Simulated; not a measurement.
## Run report: SnNH₂F, geometry relaxation

The run: geometry relaxation of SnNH₂F, SMILES [NH2][Sn][F]. Method and program: PBE/def2-TZVP, RKS, dispersion D3(BJ), core potentials def2-TZVP.

The geometry comes from this level: PBE0-D4/def2-TZVP. Figures and captions count atoms from 1; the log counts them from 0 in places.

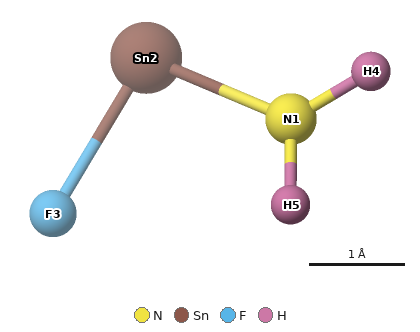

Fig. 1: The structure as given in the input (ball-and-stick view, seen at a tilt; atoms are numbered from 1 in the order of the input). Sticks mark near contacts.

The input:
```yaml
crystal:
  periodic: [false, false, false]
  atoms:
    - {symbol: "N", position_ang: [-0.302900, 0.495500, -0.393300]}
    - {symbol: Sn, position_ang: [0.338900, -0.053700, 1.423200]}
    - {symbol: F, position_ang: [0.966900, -1.775900, 0.754300]}
    - {symbol: H, position_ang: [-0.746800, 1.369300, -0.629100]}
    - {symbol: H, position_ang: [-0.206200, -0.108900, -1.196600]}
basis:
  gaussian: {orbitals: def2-TZVP}
hamiltonian: {xc: pbe, dispersion: d3bj}
relax: {f_tol: 0.002}
output: {orbitals: {seedname: orbitals}}
```

Command:
```bash
dft run job.yaml --threads 1 --pin off --max-ram 3480MiB --events-out events.jsonl --progress --plain --runs-dir runs
```

Log:
```
The last accepted step is kept in runs//last_step.txt (removed where the run ends without a failure and the disk answers)
Functional definition: PBE
  name "PBE"
  parameter kappa = 0.804
  parameter beta = 0.06672455060314922
  exchange = pbe_x(kappa = kappa, mu = beta*pi^2/3)
  correlation = pbe_c(beta = beta)
787 factors; their error is unknown
mean field evaluation 1: about -10055.9619 eV, gradient 8.8e1 eV
mean field evaluation 2: about -9956.8398 eV, gradient 2.0e2 eV
mean field evaluation 4: about -10069.9586 eV, gradient 1.4e1 eV
mean field evaluation 8: about -10070.2920 eV, gradient 8.8e-2 eV
mean field evaluation 16: about -10070.2834 eV, gradient 8.3e-5 eV
mean field -10070.28340306 eV, -370.0760891793 hartree, gradient 3.5e-5 eV, S^2 0.000000; 0 other end points of the search recorded, 0 dependent functions left out
the calculation of the forces begins
reference -10070.28344132 eV, -370.0760905853 hartree; 20, 20 occupied and 104, 104 virtual orbitals, 787 factors
relax step   1: F+E_penalty+E_count = -10070.36022674 eV  Δ(F+E_penalty+E_count) = +0.000e0 eV  max|allowed force component| = 6.556e-1 eV/Å  Δτ_max = 0.0000 Å  (29 SCF iters, accepted)
these checks for a lower state are left out or cut short: starts, cluster_reference, orbital_swaps, neighbouring_geometries, increment
787 factors; their error is unknown
mean field -10070.30168160 eV, -370.0767609033 hartree, gradient 2.0e-5 eV, S^2 0.000000; 0 other end points of the search recorded, 0 dependent functions left out
the calculation of the forces begins
reference -10070.30171990 eV, -370.0767623108 hartree; 20, 20 occupied and 104, 104 virtual orbitals, 787 factors
relax step   2: F+E_penalty+E_count = -10070.37812652 eV  Δ(F+E_penalty+E_count) = -1.790e-2 eV  max|allowed force component| = 9.534e-2 eV/Å  Δτ_max = 0.0295 Å  (31 SCF iters, accepted)
these checks for a lower state are left out or cut short: starts, cluster_reference, orbital_swaps, neighbouring_geometries, increment
787 factors; their error is unknown
mean field evaluation 32: about -10070.3023 eV, gradient 1.6e-5 eV
mean field -10070.30230157 eV, -370.0767836866 hartree, gradient 1.6e-5 eV, S^2 0.000000; 0 other end points of the search recorded, 0 dependent functions left out
the calculation of the forces begins
reference -10070.30233986 eV, -370.0767850938 hartree; 20, 20 occupied and 104, 104 virtual orbitals, 787 factors
relax step   3: F+E_penalty+E_count = -10070.37870186 eV  Δ(F+E_penalty+E_count) = -5.753e-4 eV  max|allowed force component| = 1.357e-2 eV/Å  Δτ_max = 0.0045 Å  (32 SCF iters, accepted)
these checks for a lower state are left out or cut short: starts, cluster_reference, orbital_swaps, neighbouring_geometries, increment
787 factors; their error is unknown
mean field -10070.30230321 eV, -370.0767837467 hartree, gradient 1.5e-5 eV, S^2 0.000000; 0 other end points of the search recorded, 0 dependent functions left out
the calculation of the forces begins
reference -10070.30234150 eV, -370.0767851539 hartree; 20, 20 occupied and 104, 104 virtual orbitals, 787 factors
relax step   4: F+E_penalty+E_count = -10070.37870548 eV  Δ(F+E_penalty+E_count) = -3.624e-6 eV  max|allowed force component| = 4.075e-3 eV/Å  Δτ_max = 0.0004 Å  (32 SCF iters, accepted)
these checks for a lower state are left out or cut short: starts, cluster_reference, orbital_swaps, neighbouring_geometries, increment
787 factors; their error is unknown
mean field -10070.30230216 eV, -370.0767837083 hartree, gradient 1.5e-5 eV, S^2 0.000000; 0 other end points of the search recorded, 0 dependent functions left out
the calculation of the forces begins
reference -10070.30234045 eV, -370.0767851154 hartree; 20, 20 occupied and 104, 104 virtual orbitals, 787 factors
relax step   5: F+E_penalty+E_count = -10070.37870580 eV  Δ(F+E_penalty+E_count) = -3.195e-7 eV  max|allowed force component| = 2.504e-3 eV/Å  Δτ_max = 0.0005 Å  (33 SCF iters, accepted)
these checks for a lower state are left out or cut short: starts, cluster_reference, orbital_swaps, neighbouring_geometries, increment
787 factors; their error is unknown
mean field -10070.30230280 eV, -370.0767837317 hartree, gradient 1.5e-5 eV, S^2 0.000000; 0 other end points of the search recorded, 0 dependent functions left out
the calculation of the forces begins
reference -10070.30234109 eV, -370.0767851388 hartree; 20, 20 occupied and 104, 104 virtual orbitals, 787 factors
relax step   6: F+E_penalty+E_count = -10070.37870620 eV  Δ(F+E_penalty+E_count) = -3.977e-7 eV  max|allowed force component| = 6.431e-4 eV/Å  Δτ_max = 0.0002 Å  (33 SCF iters, accepted)
787 factors; their error is unknown
mean field evaluation 64: about -10069.7358 eV, gradient 1.8e1 eV
```

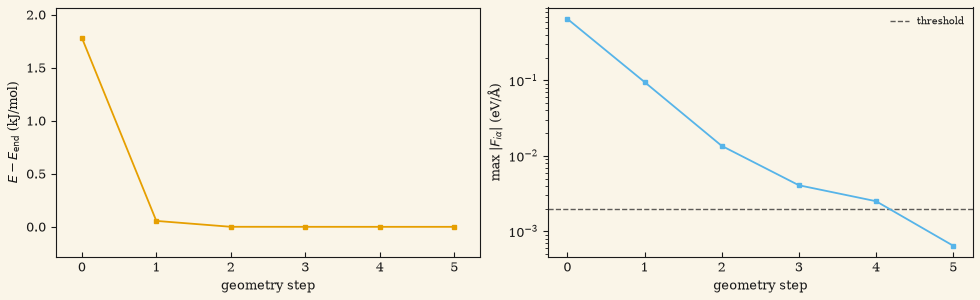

Fig. 2: Progress of the relaxation, step by step (the first geometry is step 0 here and step 1 in the log).

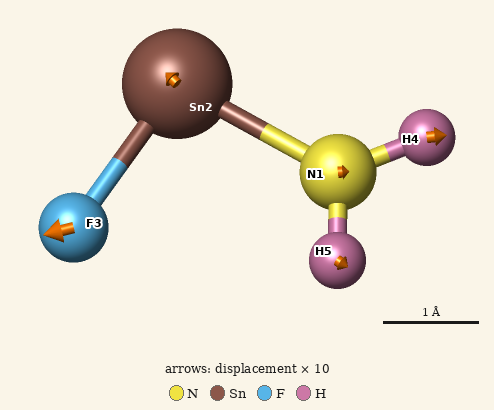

Fig. 3: The starting structure with the displacements as orange arrows, magnified 10 times (ball-and-stick view, seen at a tilt). The two geometries are laid on each other by the best rigid fit. After 5 geometry steps the energy has fallen by 1.78 kJ/mol. Largest force component: 0.66 eV/Å at the start, 0.00064 eV/Å at the end. The largest move after the best rigid fit is that of F3, 0.033 Å. By element the largest moves are F 0.033 Å, H 0.021 Å, Sn 0.018 Å, N 0.012 Å. Among the contacts that change: Sn2–F3 1.951 → 1.980 Å, N1–Sn2 2.003 → 2.030 Å, N1–H4 1.008 → 1.017 Å. (Atoms are counted from 1 in the order of the input.)

```
mean field -10070.30230280 eV, -370.0767837317 hartree, gradient 1.5e-5 eV, S^2 0.000000; 1 other end points of the search recorded, 0 dependent functions left out
the calculation of the forces begins
reference -10070.30234109 eV, -370.0767851388 hartree; 20, 20 occupied and 104, 104 virtual orbitals, 787 factors
Total energy: -10070.37874449 eV, -370.0795929120 hartree
Atom 0 at    -0.308284     0.504359    -0.399484 Å, force     0.000204    -0.000136     0.000643 eV/Å
Atom 1 at     0.343004    -0.054481     1.440578 Å, force     0.000052    -0.000256    -0.000315 eV/Å
Atom 2 at     0.981834    -1.803117     0.766574 Å, force    -0.000043     0.000180     0.000199 eV/Å
Atom 3 at    -0.756269     1.385434    -0.639642 Å, force    -0.000073    -0.000009    -0.000319 eV/Å
Atom 4 at    -0.210386    -0.105895    -1.209525 Å, force    -0.000139     0.000221    -0.000209 eV/Å
Dipole moment:    -0.239709     0.560104     0.054583 e Å
```

Trajectory as extended XYZ (Å, eV, eV/Å), 6 frames, from step=1 to step=6:
```
5
Properties=species:S:1:pos:R:3:forces:R:3 step=1 energy=-10070.36023
N    -0.3029    0.4955   -0.3933   -0.0350   0.0490  -0.0598
Sn    0.3389   -0.0537    1.4232   -0.0107   0.3413   0.6556
F     0.9669   -1.7759    0.7543    0.1854  -0.5005  -0.1811
H    -0.7468    1.3693   -0.6291   -0.1765   0.3441  -0.1012
H    -0.2062   -0.1089   -1.1966    0.0368  -0.2338  -0.3135
5
Properties=species:S:1:pos:R:3:forces:R:3 step=2 energy=-10070.37813
N    -0.3080    0.5033   -0.4002    0.0285  -0.0227   0.0840
Sn    0.3432   -0.0558    1.4386   -0.0266   0.0871   0.0576
F     0.9801   -1.7992    0.7668    0.0350  -0.0953  -0.0358
H    -0.7547    1.3829   -0.6378   -0.0460   0.0896  -0.0265
H    -0.2107   -0.1049   -1.2089    0.0091  -0.0587  -0.0792
5
Properties=species:S:1:pos:R:3:forces:R:3 step=3 energy=-10070.37870
N    -0.3083    0.5043   -0.4000    0.0044  -0.0032   0.0136
Sn    0.3430   -0.0547    1.4403   -0.0029   0.0061  -0.0007
F     0.9820   -1.8032    0.7673    0.0017  -0.0049  -0.0026
H    -0.7562    1.3856   -0.6390   -0.0022   0.0027  -0.0048
H    -0.2106   -0.1057   -1.2101   -0.0009  -0.0006  -0.0055
5
Properties=species:S:1:pos:R:3:forces:R:3 step=4 energy=-10070.37870
N    -0.3083    0.5043   -0.3997    0.0009  -0.0001   0.0041
Sn    0.3430   -0.0544    1.4405    0.0000  -0.0004  -0.0008
F     0.9819   -1.8032    0.7669    0.0000   0.0001   0.0001
H    -0.7562    1.3855   -0.6392   -0.0002  -0.0006  -0.0023
H    -0.2105   -0.1058   -1.2099   -0.0006   0.0009  -0.0010
5
Properties=species:S:1:pos:R:3:forces:R:3 step=5 energy=-10070.37871
N    -0.3083    0.5045   -0.3995    0.0013  -0.0016   0.0025
Sn    0.3430   -0.0545    1.4405   -0.0003   0.0007   0.0000
F     0.9818   -1.8031    0.7665    0.0000  -0.0001  -0.0002
H    -0.7563    1.3855   -0.6397   -0.0001  -0.0003  -0.0013
H    -0.2103   -0.1060   -1.2094   -0.0008   0.0014  -0.0009
5
Properties=species:S:1:pos:R:3:forces:R:3 step=6 energy=-10070.37871
N    -0.3083    0.5044   -0.3995    0.0002  -0.0001   0.0006
Sn    0.3430   -0.0545    1.4406    0.0001  -0.0003  -0.0003
F     0.9818   -1.8031    0.7666    0.0000   0.0002   0.0002
H    -0.7563    1.3854   -0.6396   -0.0001   0.0000  -0.0003
H    -0.2104   -0.1059   -1.2095   -0.0001   0.0002  -0.0002
```

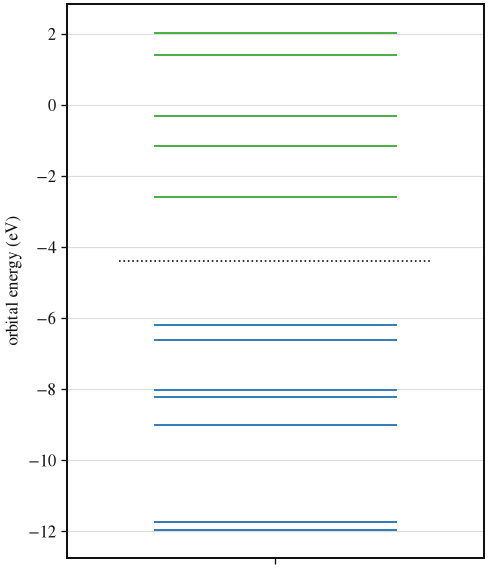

Fig. 4: Orbital energies near the frontier; the dotted line parts filled from empty levels, and levels within 0.02 eV of each other stand side by side. Highest filled −6.19 eV, lowest empty −2.60 eV, 3.59 eV apart.

Results in brief:

```json
{"quantity": "outcome", "value": "converged"}
{"quantity": "total energy", "value": "−370.079593 hartree"}
{"quantity": "SCF energy", "value": "−370.076785 hartree"}
{"quantity": "dispersion energy", "value": "−0.002808 hartree"}
{"quantity": "basis functions", "value": "124"}
{"quantity": "largest force", "value": "0.001 eV/Å"}
{"quantity": "SCF solution under orbital rotations", "value": "stable"}
{"quantity": "HOMO", "value": "−6.19 eV"}
{"quantity": "LUMO", "value": "−2.60 eV"}
{"quantity": "dipole moment", "value": "2.94 D"}
{"quantity": "hardware", "value": "1 thread of Arm Neoverse V2, 112 GiB of memory available, shared host"}
{"quantity": "wall time", "value": "20 s"}
{"quantity": "peak memory", "value": "0.18 GiB"}
```
